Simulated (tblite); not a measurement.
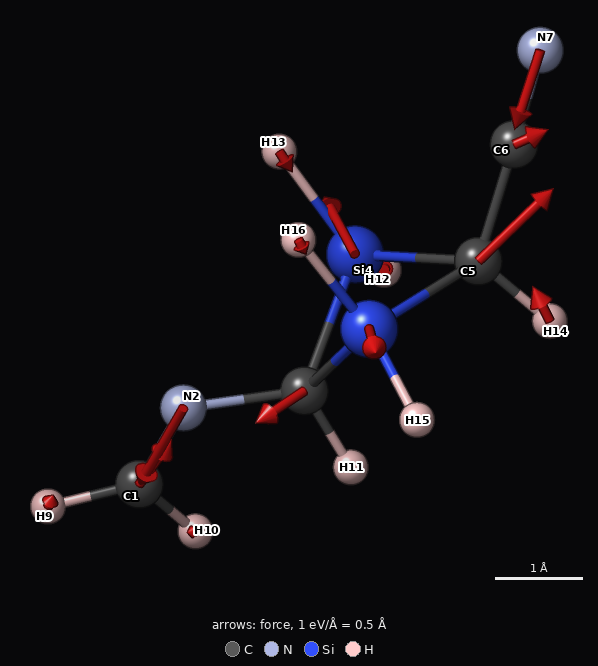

Starting geometry of C$_{4}$H$_{8}$N$_{2}$Si$_{2}$ with the computed forces as red arrows. A ball-and-stick model, seen from a free direction.

These are results of tblite 0.8.0, GFN2-xTB geometry optimisation, gas phase, not measurements. 

Q: What follows when this structure is relaxed?

A: It isn't relaxed: the largest force vector, on an N atom, is 2.92 eV/Å. The final displacements have little in common with the starting forces (cosine between the two patterns 0.13). After 110 geometry steps the energy has fallen by 0.648 eV. An H atom moves most after the best rigid fit: 0.77 Å. By element the largest moves are H 0.77 Å, N 0.70 Å, C 0.44 Å, Si 0.38 Å. Near-neighbour distances that change, for instance: C–Si 1.863 → 1.938 Å, C–Si 1.884 → 1.940 Å, C–C 1.450 → 1.412 Å, C–N 1.291 → 1.255 Å. Bond angles that change, for instance: C–C–H 115.4° → 108.2°, Si–C–Si 85.2° → 91.7°, Si–C–C 109.7° → 116.1°. Among other motions, torsion angles change about C–N by about 25°, C–Si by about 25°, C–Si by about 20°. The run took 1.6 s on 1 thread of Arm Neoverse N1, with other jobs on the host.
